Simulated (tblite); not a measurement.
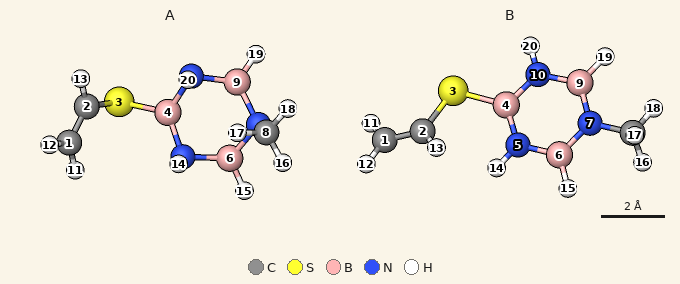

Two geometries of C$_{3}$H$_{10}$B$_{3}$N$_{3}$S, drawn at one scale. One is the start of a relaxation, the other its converged end. The picture is a ball-and-stick view, seen face on.

All numbers below come from GFN2-xTB geometry optimisation, gas phase in tblite. 

Question: Which of the two is the end point?

Answer: Structure B is the relaxed one. The largest move after the best rigid fit is that of H13, 2.30 Å. By element the largest moves are H 2.30 Å, B 1.33 Å, C 1.01 Å, S 0.99 Å, N 0.77 Å. Among the contacts that change: B4–N10 1.532 → 1.413 Å, B6–N7 1.536 → 1.420 Å, N5–B6 1.532 → 1.420 Å, B4–N5 1.519 → 1.414 Å. Among the angles between lasting bonds that change: B4–N10–B9 107.0° → 122.8°, B4–N5–B6 108.5° → 122.3°, B4–N5–H14 106.6° → 119.9°. Among other motions, torsion angles change about S3–B4 by about 75°, C2–S3 by about 65°. Over 213 geometry steps the energy falls by 515.8 kJ/mol.

Time and hardware: the GFN2-xTB geometry optimisation behind this (20 atoms in its input) took 3.2 s of wall time on one thread of Arm Neoverse N1, with a peak memory of 0.18 GiB. The host was shared with other jobs, which can slow a run.
